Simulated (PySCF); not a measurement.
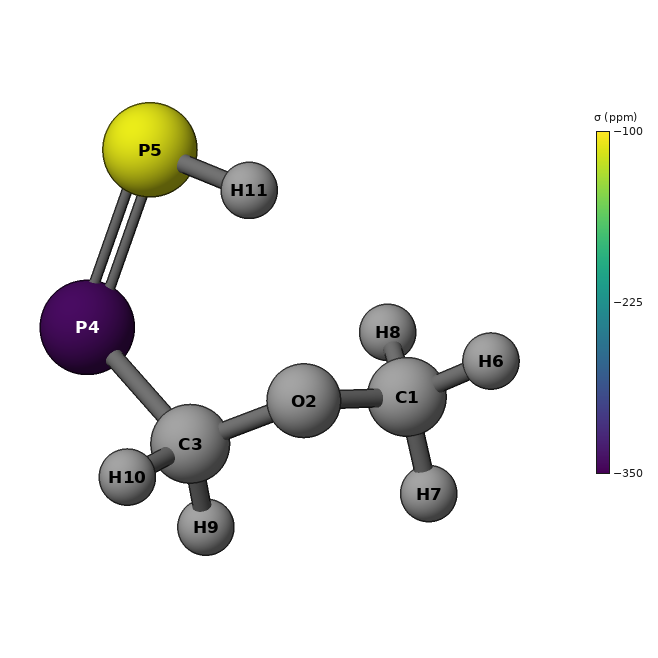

Atoms are coloured by their isotropic NMR shieldings (P only, the others grey). The geometry was computed by an optimisation with PBE0-D3(BJ)/def2-SVP. No frequency run is at hand to confirm it as a minimum. Method: GIAO PBE0/pcSseg-1 NMR shielding, non-relativistic, IEF-PCM benzene (PySCF 2.14.0).

Give the isotropic NMR shieldings of the P atoms atom by atom.

```json
{"atom": "P4", "σ (ppm)": "−342.7"}
{"atom": "P5", "σ (ppm)": "−111.2"}
```

The PBE0/pcSseg-1 NMR shielding run behind this (11 atoms in its input) took 6.5 s (wall time) on one thread of Intel Xeon 6975P-C, with a peak memory of 0.74 GiB. The host was shared with other jobs.
